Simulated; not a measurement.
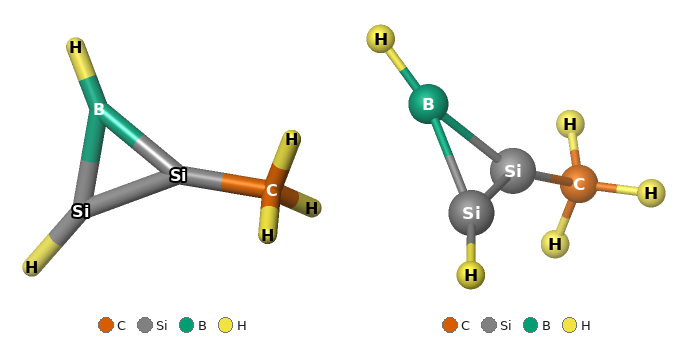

The same structure drawn twice, from different directions.

Question: Count the atoms of each element.

Answer: CH5BSi2, 9 atoms: 1 carbon, 5 hydrogen, 1 boron and 2 silicon.

Question: How many bonds of each kind are drawn?

Answer: 3 C–H, 2 B–Si, 1 C–Si, 1 B–H, 1 Si–Si, 1 Si–H. Sticks follow a distance rule.

The parts below concern this one geometry. Atoms keep their numbers from picture to picture. Computed geometry: PBE0-D4/def2-TZVP optimisation. No frequency run is at hand to confirm it as a minimum.

Geometry

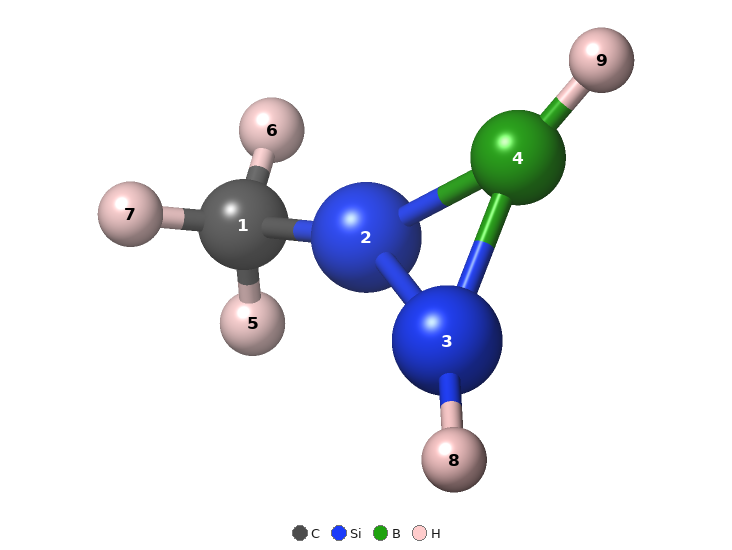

Atoms carry their numbers in the input. No frequency run is at hand to confirm it as a minimum.

Give the bond lengths.

```
   bond  length (Å)
 C1–Si2       1.870
  C1–H5       1.092
  C1–H6       1.091
  C1–H7       1.092
Si2–Si3       2.117
 Si2–B4       1.916
 Si3–B4       1.916
 Si3–H8       1.494
  B4–H9       1.189
```

Charges

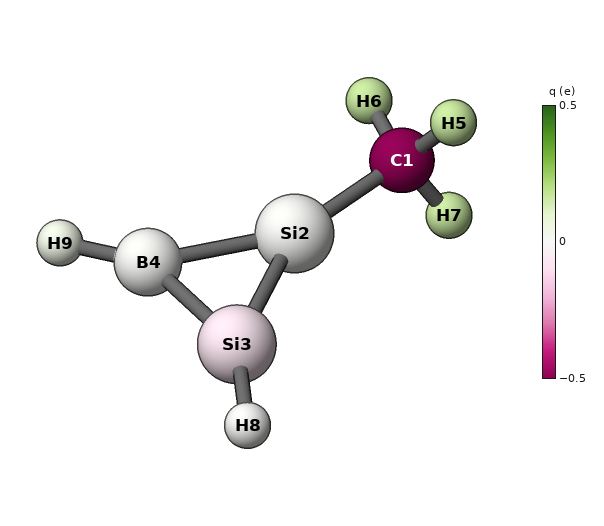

Atoms are coloured by their Mulliken charges. No frequency run is at hand to confirm it as a minimum. Method: RKS PBE0-D4/def2-TZVP.

Question: Which atom carries the highest charge (most positive or least negative)?

Answer: H5, H6, H7 (0.16 e).

Question: And the lowest?

Answer: C1 (−0.48 e).

Give the Mulliken charges atom by atom.

```csv
atom,value (e)
C1,−0.48
Si2,0.01
Si3,−0.07
B4,0.01
H5,0.16
H6,0.16
H7,0.16
H8,0.01
H9,0.04
```

Electronic properties

No frequency run is at hand to confirm it as a minimum. Properties computed with RKS PBE0-D4/def2-TZVPP.

Question: What is the HOMO energy (Kohn–Sham orbital)?

Answer: −6.63 eV.

Question: Give the dispersion correction at this level.

Answer: −17.9 kJ/mol.

Question: What is the LUMO energy (Kohn–Sham orbital)?

Answer: −1.30 eV.

Dipole moment

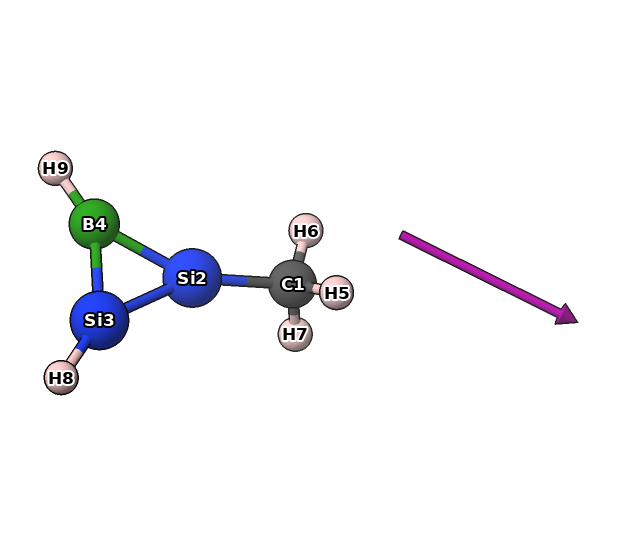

The arrow beside the molecule shows the direction of the dipole moment, from the negative to the positive end (its length means nothing). No frequency run is at hand to confirm it as a minimum. Properties computed with RKS PBE0-D4/def2-TZVP.

Question: Estimate the dipole moment.

Answer: 2.31 D; it points from the side of H9 to the side of H5, H7 (the outermost atoms at the two ends).

Mulliken values depend strongly on the basis set and can even reverse the polarity of a bond.

Wall-clock times with 9 atoms in the input: PBE0-D4/def2-TZVPP, 4.3 s; PBE0-D4/def2-TZVP, 26 s. They ran on 2 threads of Arm Neoverse V1. Launch command: `dft run in.yaml --threads 2 --pin off --events-out ev --progress --plain --max-ram 4352MiB`. This isn't a like-for-like benchmark. The hosts were shared with other jobs. The program was a development build.
